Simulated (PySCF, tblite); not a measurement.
# C₄H₈O: protonation

What do calculations give for the protonation of C₄H₈O (`C=C(C)CO`)?

Programs: tblite 0.8.0 and PySCF 2.14.0, with routines of our own; each step states its level. All values are computed. Atoms count from 0.

### Step 1. The starting structure

13 atoms, charge 0, multiplicity 1; geometry from: start built from the parent or by distance geometry.

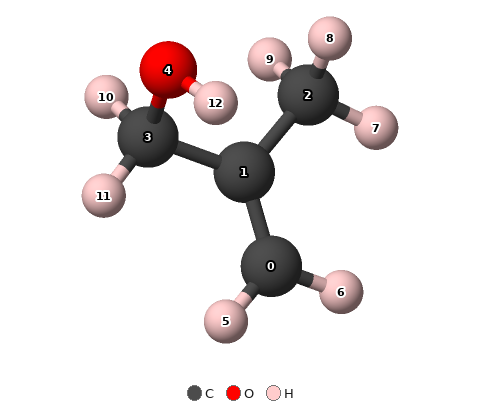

The starting geometry (carbon dark grey, oxygen red, hydrogen pink).

### Step 2. Geometry optimisation with GFN2-xTB

Job settings and geometry (Å):

```
{"job": {"kind": "relax", "xc": "GFN2-xTB", "basis": "xTB"}, "charge": 0, "multiplicity": 1}
C      0.037900     1.594100     0.280900
C     -0.134100     0.311900    -0.056000
C     -1.333400    -0.481400     0.355900
C      0.915300    -0.436000    -0.832600
O      1.458000    -1.479200     0.016600
H      0.894200     2.161300    -0.009400
H     -0.741100     2.142600     0.831600
H     -2.068700     0.156900     0.888000
H     -1.077900    -1.315500     1.008300
H     -1.852100    -0.876700    -0.534400
H      0.471200    -0.912400    -1.710600
H      1.730000     0.189800    -1.139300
H      1.692000    -1.054400     0.865500
```

Command:

```
$ OMP_NUM_THREADS=1 python redox_run.py task.json out
```

One launch serves the whole session: the jobs run in the order shown.

What it wrote:

```text
step      E/eV     max force
  0    -453.49402    1.441
  1    -453.54982    0.725
  2    -453.56069    0.464
  3    -453.56800    0.308
  4    -453.57591    0.188
  5    -453.57900    0.155
  6    -453.58131    0.153
  7    -453.58303    0.130
  8    -453.58452    0.121
  9    -453.58542    0.066
 10    -453.58598    0.069
 11    -453.58640    0.072
 12    -453.58682    0.061
 13    -453.58725    0.053
 14    -453.58772    0.054
 15    -453.58828    0.067
 16    -453.58889    0.076
 17    -453.58947    0.061
 18    -453.59000    0.057
 19    -453.59046    0.054
 20    -453.59085    0.066
 21    -453.59113    0.047
 22    -453.59131    0.038
 23    -453.59147    0.032
 24    -453.59163    0.040
 25    -453.59177    0.034
 26    -453.59186    0.030
 27    -453.59193    0.028
 28    -453.59202    0.039
 29    -453.59216    0.058
 30    -453.59235    0.062
 31    -453.59253    0.049
 32    -453.59265    0.031
 33    -453.59272    0.019
 34    -453.59277    0.018
 35    -453.59280    0.020
 36    -453.59284    0.023
 37    -453.59289    0.023
 38    -453.59295    0.024
 39    -453.59302    0.026
 40    -453.59311    0.026
 41    -453.59324    0.041
 42    -453.59342    0.050
 43    -453.59364    0.041
 44    -453.59384    0.034
 45    -453.59401    0.035
 46    -453.59417    0.037
 47    -453.59433    0.038
 48    -453.59443    0.025
 49    -453.59451    0.025
 50    -453.59457    0.026
 51    -453.59463    0.030
 52    -453.59469    0.024
 53    -453.59474    0.022
 54    -453.59479    0.026
 55    -453.59487    0.025
 56    -453.59492    0.022
 57    -453.59495    0.011
 58    -453.59496    0.006
```

Along the way: (not every step is listed)

| step | energy from step 0 (eV) | largest force (eV/Å) |
| --- | --- | --- |
| 0 | 0.0000 | 1.4413 |
| 1 | -0.0558 | 0.7254 |
| 2 | -0.0667 | 0.4637 |
| 3 | -0.0740 | 0.3083 |
| 4 | -0.0819 | 0.1876 |
| 5 | -0.0850 | 0.1552 |
| 6 | -0.0873 | 0.1529 |
| 7 | -0.0890 | 0.1301 |
| 8 | -0.0905 | 0.1213 |
| 12 | -0.0928 | 0.0608 |
| 16 | -0.0949 | 0.0763 |
| 20 | -0.0968 | 0.0656 |
| 24 | -0.0976 | 0.0403 |
| 28 | -0.0980 | 0.0388 |
| 32 | -0.0986 | 0.0306 |
| 36 | -0.0988 | 0.0233 |
| 40 | -0.0991 | 0.0262 |
| 44 | -0.0998 | 0.0336 |
| 48 | -0.1004 | 0.0249 |
| 52 | -0.1007 | 0.0237 |
| 53 | -0.1007 | 0.0218 |
| 54 | -0.1008 | 0.0261 |
| 55 | -0.1009 | 0.0254 |
| 56 | -0.1009 | 0.0223 |
| 57 | -0.1009 | 0.0114 |
| 58 | -0.1009 | 0.0065 |

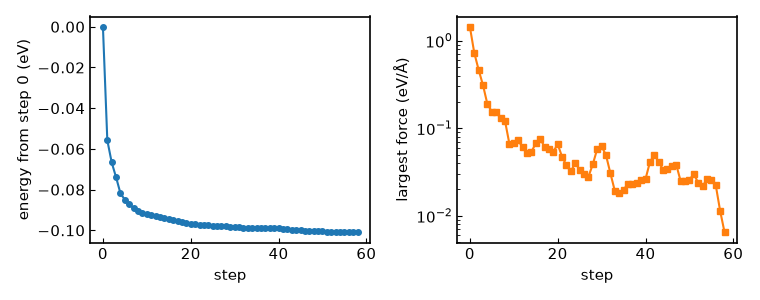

Energy and largest force along the relaxation.

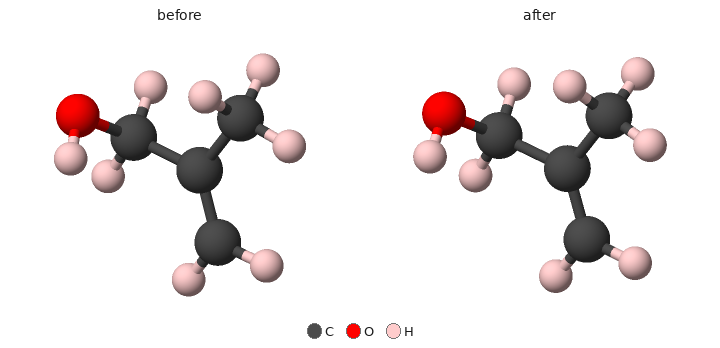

Before and after, at one scale.

Distances of close pairs at the start and the end, largest changes first:

| bond | before (Å) | after (Å) | change (Å) |
| --- | --- | --- | --- |
| C3–O4 | 1.450 | 1.414 | -0.037 |
| C3–H11 | 1.072 | 1.099 | +0.027 |
| C0–H6 | 1.100 | 1.077 | -0.023 |
| C2–H7 | 1.110 | 1.086 | -0.023 |
| O4–H12 | 0.978 | 0.963 | -0.014 |
| C0–C1 | 1.337 | 1.323 | -0.014 |
| C2–H9 | 1.104 | 1.090 | -0.014 |
| C0–H5 | 1.067 | 1.077 | +0.010 |

The final coordinates are the input of the step that follows.

### Step 3. Vibrational analysis with GFN2-xTB

Job settings and geometry (Å):

```
{"job": {"kind": "ir", "xc": "GFN2-xTB", "basis": "xTB"}, "charge": 0, "multiplicity": 1}
C     -0.001290     1.612972     0.242023
C     -0.154938     0.329949    -0.041373
C     -1.364772    -0.462724     0.342758
C      0.915831    -0.459044    -0.755959
O      1.452583    -1.487914     0.051930
H      0.880742     2.159663    -0.047843
H     -0.758623     2.174246     0.762901
H     -2.000712     0.091851     1.027133
H     -1.059128    -1.398437     0.808066
H     -1.940190    -0.711273    -0.548739
H      0.490056    -0.971491    -1.623531
H      1.714476     0.211732    -1.102173
H      1.817189    -1.088557     0.849352
```

What it wrote:

```text
mode    cm-1     km/mol
  1      65.2      3.18
  2     136.0      0.45
  3     233.9      0.20
  4     323.2    105.78
  5     406.1     37.83
  6     416.0     29.30
  7     554.8      7.40
  8     712.9      0.61
  9     856.3      8.33
 10     900.8     23.82
 11     931.9     15.87
 12     964.8      6.45
 13    1035.1     46.41
 14    1042.5      0.99
 15    1069.8     56.01
 16    1150.4     17.69
 17    1267.3      9.49
 18    1301.6     15.16
 19    1336.4     60.30
 20    1396.0      5.60
 21    1422.1      4.79
 22    1466.6      1.55
 23    1471.0      4.45
 24    1483.2      7.01
 25    1732.6     18.83
 26    2884.1     72.99
 27    2962.4     24.82
 28    3004.0     26.15
 29    3026.1     15.13
 30    3048.9     30.02
 31    3099.1     21.42
 32    3122.8     51.35
 33    3549.7      6.82
ZPE 289.338  H(298)-E 308.838  G(298)-E 212.177 kJ/mol  S 324.20 J/(mol K)
```

The strongest bands and the atoms that carry them (share of the mass-weighted mode):

| cm⁻¹ | km/mol | atoms |
| --- | --- | --- |
| 323 | 105.8 | H12 59 % |
| 406 | 37.8 | C1 18 %, H12 14 %, C0 12 %, C3 11 % |
| 1035 | 46.4 | H7 25 %, C2 16 %, H9 12 %, H8 12 % |
| 1070 | 56.0 | C3 48 %, O4 33 % |
| 1336 | 60.3 | H10 42 %, H12 25 %, C3 17 % |
| 2884 | 73.0 | H11 93 % |
| 3049 | 30.0 | H7 93 % |
| 3123 | 51.4 | H6 56 %, H5 34 % |

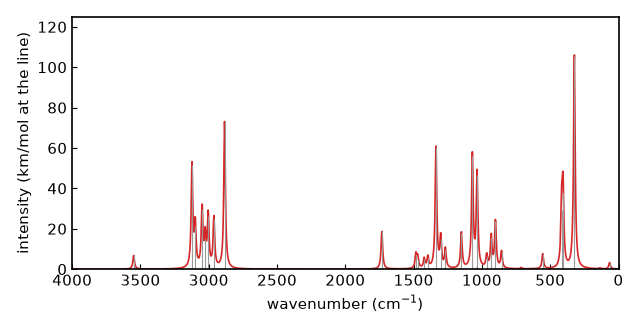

The infrared spectrum from these modes, unscaled. Lines are broadened to a width of 14 cm⁻¹ (Lorentzian).

### Step 4. Single point (C₄H₈O): wB97X-D3(BJ)/def2-TZVP

Geometry: GFN2-xTB.

The job, as its differences from that of step 3:

```diff
@@ -1,2 +1,2 @@
-{"job": {"kind": "ir", "xc": "GFN2-xTB", "basis": "xTB"}, "charge": 0, "multiplicity": 1}
+{"job": {"kind": "sp", "xc": "wB97X", "basis": "def2-TZVP", "d3": "d3bj", "grid": 2}, "charge": 0, "multiplicity": 1}
 C     -0.001290     1.612972     0.242023
```

What it wrote:

```text
coarse grid: 10392 points
cycle   1  E = -232.5664907729  dE =  6.839e-01  |g| = 5.991e-01  |ddm| = 2.501e+00
cycle   2  E = -232.5749360630  dE = -8.445e-03  |g| = 6.169e-01  |ddm| = 9.046e-01
cycle   3  E = -232.6364688745  dE = -6.153e-02  |g| = 4.661e-02  |ddm| = 4.246e-01
cycle   4  E = -232.6369485034  dE = -4.796e-04  |g| = 1.629e-02  |ddm| = 5.979e-02
cycle   5  E = -232.6370181475  dE = -6.964e-05  |g| = 4.562e-03  |ddm| = 2.180e-02
cycle   6  E = -232.6370237430  dE = -5.595e-06  |g| = 7.072e-04  |ddm| = 6.028e-03
final grid: 99016 points
cycle   7  E = -232.6267828130  dE = -4.824e-05  |g| = 4.376e-03  |ddm| = 4.880e-02
cycle   8  E = -232.6267834223  dE = -6.093e-07  |g| = 4.156e-03  |ddm| = 5.961e-03
cycle   9  E = -232.6267862518  dE = -2.829e-06  |g| = 4.303e-04  |ddm| = 2.578e-03
cycle  10  E = -232.6267862844  dE = -3.263e-08  |g| = 1.673e-04  |ddm| = 5.418e-04
cycle  11  E = -232.6267862911  dE = -6.719e-09  |g| = 1.867e-05  |ddm| = 1.976e-04
converged SCF energy = -232.6267862911
```

It took 18 s on 1 thread of Intel Xeon at 2.70GHz, shared host; peak memory 0.68 GiB.

### Step 5. Relaxing the molecule with GFN2-xTB

This step treats C₄H₉O+, `C[C+](C)CO`.

Job settings and geometry (Å):

```
{"job": {"kind": "relax", "xc": "GFN2-xTB", "basis": "xTB"}, "charge": 1, "multiplicity": 1}
C      0.015000     1.606900     0.236700
C     -0.165700     0.338600    -0.064400
C     -1.347300    -0.470300     0.345900
C      0.913300    -0.444400    -0.776600
O      1.449400    -1.491800     0.063300
H      0.869700     2.157900    -0.056600
H     -0.758200     2.180100     0.751900
H     -1.989300     0.100900     1.032200
H     -1.050100    -1.405300     0.806800
H     -1.949500    -0.714000    -0.543400
H      0.483100    -0.975500    -1.630400
H      1.706000     0.205000    -1.102300
H      1.806000    -1.086200     0.866000
H     -0.534300     1.890900    -0.634700
```

What it wrote:

```text
step      E/eV     max force
  0    -453.83692    6.258
  1    -454.27994    3.068
  2    -454.51169    1.717
  3    -454.75090    1.092
  4    -454.81819    1.009
  5    -454.89635    0.583
  6    -454.91996    0.501
  7    -454.93684    0.478
  8    -454.95084    0.452
  9    -454.96471    0.381
 10    -454.98047    0.364
 11    -454.99605    0.501
 12    -455.00689    0.357
 13    -455.01202    0.120
 14    -455.01458    0.124
 15    -455.01685    0.129
 16    -455.01890    0.139
 17    -455.02086    0.112
 18    -455.02306    0.116
 19    -455.02586    0.123
 20    -455.02878    0.162
 21    -455.03105    0.106
 22    -455.03290    0.102
 23    -455.03508    0.124
 24    -455.03847    0.203
 25    -455.04322    0.245
 26    -455.04848    0.252
 27    -455.05440    0.204
 28    -455.06089    0.515
 29    -455.07417    0.465
 30    -455.08738    0.759
 31    -455.13152    0.423
 32    -455.16457    0.492
 33    -455.15056    1.050
 34    -455.18452    0.331
 35    -455.19460    0.252
 36    -455.22512    0.390
 37    -455.23672    0.343
 38    -455.25304    0.254
 39    -455.26103    0.270
 40    -455.26965    0.287
 41    -455.27948    0.268
 42    -455.29178    0.378
 43    -455.30741    0.329
 44    -455.32119    0.382
 45    -455.33615    0.308
 46    -455.34444    0.439
 47    -455.35597    0.263
 48    -455.36479    0.204
 49    -455.37342    0.291
 50    -455.37793    0.217
 51    -455.38128    0.156
 52    -455.38381    0.121
 53    -455.38537    0.109
 54    -455.38710    0.101
 55    -455.38933    0.133
 56    -455.39229    0.153
 57    -455.39575    0.137
 58    -455.39859    0.129
 59    -455.40015    0.094
 60    -455.40118    0.173
 61    -455.40233    0.099
 62    -455.40372    0.096
 63    -455.40511    0.069
 64    -455.40552    0.063
 65    -455.40608    0.062
 66    -455.40692    0.093
 67    -455.40816    0.120
 68    -455.40963    0.113
 69    -455.41115    0.127
 70    -455.41274    0.138
 71    -455.41513    0.142
 72    -455.41958    0.163
 73    -455.42495    0.176
 74    -455.42870    0.174
 75    -455.42912    0.252
 76    -455.43323    0.122
 77    -455.43477    0.103
 78    -455.43782    0.114
 79    -455.43911    0.104
 80    -455.43998    0.075
 81    -455.44048    0.049
 82    -455.44082    0.048
 83    -455.44106    0.044
 84    -455.44124    0.028
 85    -455.44139    0.028
 86    -455.44154    0.029
 87    -455.44165    0.024
 88    -455.44175    0.024
 89    -455.44186    0.033
 90    -455.44199    0.039
 91    -455.44213    0.030
 92    -455.44223    0.026
 93    -455.44230    0.026
 94    -455.44237    0.031
 95    -455.44249    0.031
 96    -455.44261    0.023
 97    -455.44268    0.015
 98    -455.44271    0.014
 99    -455.44273    0.016
100    -455.44276    0.017
101    -455.44282    0.019
102    -455.44292    0.031
103    -455.44309    0.043
104    -455.44329    0.043
105    -455.44345    0.034
106    -455.44355    0.024
107    -455.44362    0.028
108    -455.44373    0.032
109    -455.44387    0.030
110    -455.44401    0.028
111    -455.44411    0.023
112    -455.44417    0.017
113    -455.44422    0.020
114    -455.44424    0.015
115    -455.44427    0.016
116    -455.44429    0.014
117    -455.44431    0.008
```

Step by step: (not every step is listed)

| step | energy from step 0 (eV) | largest force (eV/Å) |
| --- | --- | --- |
| 0 | 0.0000 | 6.2576 |
| 1 | -0.4430 | 3.0676 |
| 2 | -0.6748 | 1.7166 |
| 3 | -0.9140 | 1.0918 |
| 4 | -0.9813 | 1.0091 |
| 5 | -1.0594 | 0.5827 |
| 6 | -1.0830 | 0.5012 |
| 7 | -1.0999 | 0.4780 |
| 8 | -1.1139 | 0.4520 |
| 18 | -1.1861 | 0.1162 |
| 28 | -1.2240 | 0.5149 |
| 38 | -1.4161 | 0.2541 |
| 48 | -1.5279 | 0.2040 |
| 58 | -1.5617 | 0.1286 |
| 68 | -1.5727 | 0.1128 |
| 78 | -1.6009 | 0.1139 |
| 88 | -1.6048 | 0.0241 |
| 98 | -1.6058 | 0.0137 |
| 108 | -1.6068 | 0.0317 |
| 112 | -1.6072 | 0.0171 |
| 113 | -1.6073 | 0.0195 |
| 114 | -1.6073 | 0.0150 |
| 115 | -1.6073 | 0.0157 |
| 116 | -1.6074 | 0.0145 |
| 117 | -1.6074 | 0.0079 |

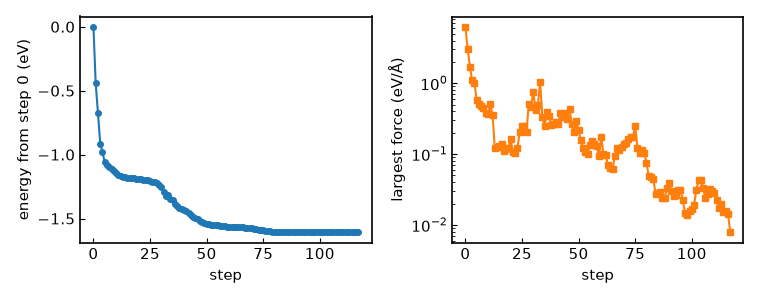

Energy and force, step by step.

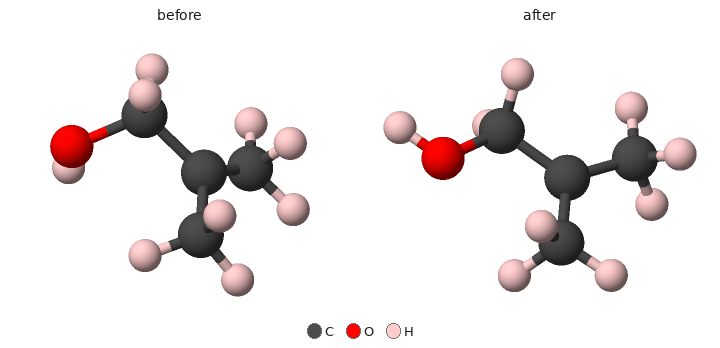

Before and after, at one scale.

Close pairs (by a distance rule), those that changed most:

| bond | before (Å) | after (Å) | change (Å) |
| --- | --- | --- | --- |
| C0–C1 | 1.316 | 1.450 | +0.134 |
| C3–O4 | 1.446 | 1.387 | -0.059 |
| C1–C2 | 1.490 | 1.438 | -0.052 |
| C1–C3 | 1.511 | 1.465 | -0.047 |
| C3–H11 | 1.075 | 1.108 | +0.032 |
| C0–H5 | 1.058 | 1.087 | +0.028 |
| C0–H13 | 1.069 | 1.095 | +0.026 |
| C2–H7 | 1.100 | 1.085 | -0.015 |

The next job starts from the end point, and lists it.

### Step 6. Harmonic vibrations with GFN2-xTB

Job settings and geometry (Å):

```
{"job": {"kind": "ir", "xc": "GFN2-xTB", "basis": "xTB"}, "charge": 1, "multiplicity": 1}
C     -0.276091     1.792501    -0.205562
C     -0.188231     0.355919    -0.027092
C     -1.278155    -0.414641     0.507742
C      1.035334    -0.362623    -0.391220
O      0.920539    -1.723402    -0.149337
H      0.622792     2.243231    -0.617528
H     -0.523380     2.268063     0.749258
H     -2.162507     0.161825     0.758712
H     -0.915748    -0.990682     1.370019
H     -1.512197    -1.230985    -0.188893
H      1.257202    -0.139713    -1.453189
H      1.875627     0.095069     0.166715
H      1.728231    -2.195075    -0.385229
H     -1.135261     2.033395    -0.840036
```

What it wrote:

```text
mode    cm-1     km/mol
  1     104.0      0.22
  2     166.3     15.06
  3     202.4     24.54
  4     259.1      6.87
  5     370.7    146.29
  6     374.3      2.31
  7     392.5     63.36
  8     524.6      2.54
  9     707.1      0.08
 10     803.4      3.75
 11     848.0      3.80
 12     961.5     49.36
 13     980.0      4.74
 14     988.5     64.27
 15    1129.4    180.40
 16    1137.3      8.32
 17    1158.1    137.02
 18    1239.0    130.40
 19    1279.2    395.95
 20    1289.8    313.97
 21    1322.4     23.72
 22    1323.3     20.68
 23    1326.9      2.52
 24    1372.2     22.72
 25    1384.4      8.64
 26    1443.0     20.86
 27    1460.0     69.15
 28    2766.1      5.03
 29    2817.7     16.07
 30    2892.5     40.72
 31    2939.1     24.92
 32    2954.1     66.08
 33    2978.9     37.89
 34    3065.4      1.52
 35    3079.7      1.99
 36    3530.2    107.59
ZPE 308.466  H(298)-E 329.159  G(298)-E 230.613 kJ/mol  S 330.53 J/(mol K)
```

The strongest bands and the atoms that carry them (share of the mass-weighted mode):

| cm⁻¹ | km/mol | atoms |
| --- | --- | --- |
| 371 | 146.3 | H12 83 % |
| 1129 | 180.4 | C3 49 %, O4 35 % |
| 1158 | 137.0 | H12 49 %, H10 22 %, H11 20 % |
| 1239 | 130.4 | C1 20 %, H12 16 %, H9 15 %, H8 15 % |
| 1279 | 395.9 | H9 17 %, H8 17 %, C1 16 %, H10 11 % |
| 1290 | 314.0 | H10 22 %, H11 22 %, C3 16 %, H13 11 % |
| 1460 | 69.2 | C1 25 %, C0 15 %, C2 10 % |
| 3530 | 107.6 | H12 94 % |

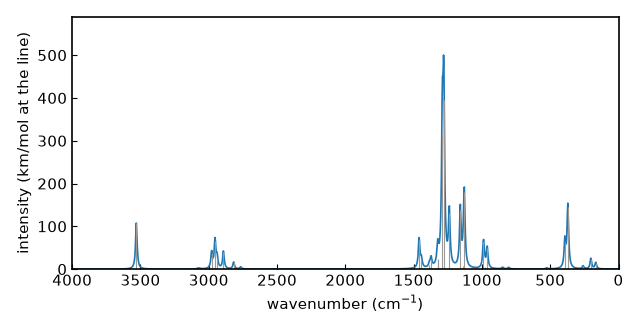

The infrared spectrum from these modes, unscaled. Lines are broadened to a width of 14 cm⁻¹ (Lorentzian).

### Step 7. Single point (C4H9O+, C[C+](C)CO): wB97X-D3(BJ)/def2-TZVP

Geometry: GFN2-xTB.

The job, as its differences from that of step 6:

```diff
@@ -1,2 +1,2 @@
-{"job": {"kind": "ir", "xc": "GFN2-xTB", "basis": "xTB"}, "charge": 1, "multiplicity": 1}
+{"job": {"kind": "sp", "xc": "wB97X", "basis": "def2-TZVP", "d3": "d3bj", "grid": 2}, "charge": 1, "multiplicity": 1}
 C     -0.276091     1.792501    -0.205562
```

What it wrote:

```text
coarse grid: 11016 points
cycle   1  E = -232.8629907863  dE =  1.084e+00  |g| = 6.791e-01  |ddm| = 2.540e+00
cycle   2  E = -232.8737984493  dE = -1.081e-02  |g| = 7.075e-01  |ddm| = 1.120e+00
cycle   3  E = -232.9630325501  dE = -8.923e-02  |g| = 5.497e-02  |ddm| = 5.611e-01
cycle   4  E = -232.9636143417  dE = -5.818e-04  |g| = 2.277e-02  |ddm| = 1.011e-01
cycle   5  E = -232.9637333915  dE = -1.190e-04  |g| = 5.509e-03  |ddm| = 2.636e-02
cycle   6  E = -232.9637443622  dE = -1.097e-05  |g| = 1.589e-03  |ddm| = 1.041e-02
cycle   7  E = -232.9637461569  dE = -1.795e-06  |g| = 5.576e-04  |ddm| = 3.201e-03
final grid: 104392 points
cycle   8  E = -232.9517277263  dE = -5.478e-05  |g| = 3.724e-03  |ddm| = 4.958e-02
cycle   9  E = -232.9517287078  dE = -9.814e-07  |g| = 3.114e-03  |ddm| = 5.306e-03
cycle  10  E = -232.9517303092  dE = -1.601e-06  |g| = 5.006e-04  |ddm| = 2.335e-03
cycle  11  E = -232.9517303625  dE = -5.332e-08  |g| = 1.705e-04  |ddm| = 5.749e-04
cycle  12  E = -232.9517303727  dE = -1.025e-08  |g| = 3.541e-05  |ddm| = 2.190e-04
cycle  13  E = -232.9517303750  dE = -2.229e-09  |g| = 1.382e-05  |ddm| = 1.192e-04
converged SCF energy = -232.9517303750
```

Wall time 22 s (1 thread of Intel Xeon at 2.70GHz, shared host); peak memory 0.71 GiB.

[end of part 1 of 2]
